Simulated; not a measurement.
```tsv
atom	x (Å)	y (Å)	z (Å)
S	-1.0554	0.1258	1.5229
C	0.3008	0.1448	0.3943
O	0.4764	-1.0683	-0.4703
Al	0.0097	0.2197	-1.4602
Cl	-0.3976	0.7285	-3.4145
H	-0.5110	-0.6260	2.5022
H	1.2383	0.4074	0.8799
```

Geometry: PBE0-D4/def2-TZVP.

All numbers below come from an electronic-structure code, RKS PBE0-D4/def2-TZVPP.

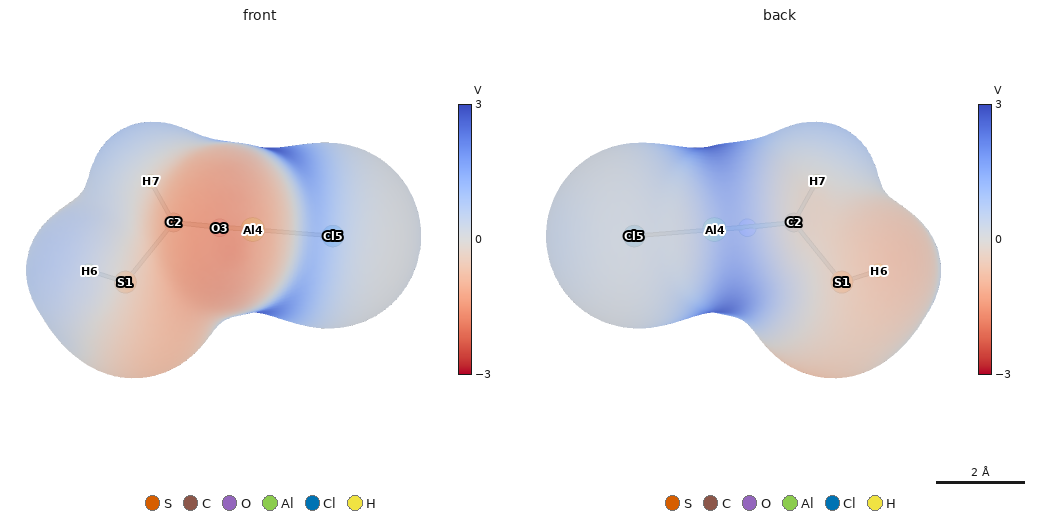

CH2AlClOS (SMILES S[CH]1[O][Al]1[Cl]). The molecular electrostatic potential painted on the density surface at 0.001 e/bohr³, seen from the front and from behind; the colour scale runs from red (negative) to blue (positive).

**Which sites attract a positive test charge, and which a negative one?**

A positive charge is drawn to the negative regions and a negative charge to the positive ones. The most negative region (about −1.5 V) lies over O3, the most positive (about +2.6 V) over Al4. O3 is a likely acceptor of a hydrogen bond.

Cost: the PBE0-D4/def2-TZVPP single point behind this (7 atoms in its input) needed 6 s of wall time on 2 threads of Arm Neoverse V1. The host was shared, so the time is rough. The program was a development build.
